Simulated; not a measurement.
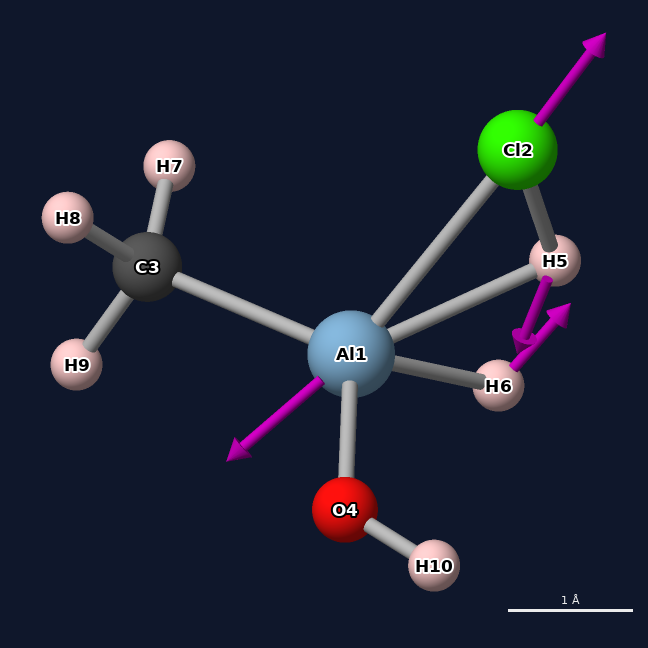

Arrows show the forces on the atoms, 0.7 Å of arrow for 1 eV/Å; forces under a tenth of the largest aren't drawn. Level of theory: PBE0-D4/def2-SVP.

Which bond do the forces act along most?

Answer. Al1–Cl2, now 2.225 Å: the forces push its atoms apart, so a first step downhill lengthens it.

List the force components in the frame of the picture (x right, y up, z towards the viewer), in eV/Å.

| atom | Fx | Fy | Fz |
| --- | --- | --- | --- |
| Al1 | −1.10 | −0.95 | −0.12 |
| Cl2 | 0.79 | 1.04 | 0.45 |
| C3 | 0.00 | 0.01 | 0.01 |
| O4 | 0.02 | 0.00 | 0.02 |
| H5 | −0.35 | −0.87 | −0.58 |
| H6 | 0.67 | 0.76 | 0.23 |
| H7 | 0.00 | 0.00 | 0.00 |
| H8 | 0.00 | 0.00 | 0.00 |
| H9 | 0.00 | 0.00 | 0.00 |
| H10 | −0.02 | 0.01 | −0.01 |

Time and hardware: the PBE0-D4/def2-SVP run behind this (10 atoms in its input) took 47 s on 4 threads of Arm Neoverse V1. The host was shared with other jobs. The program was a development build.
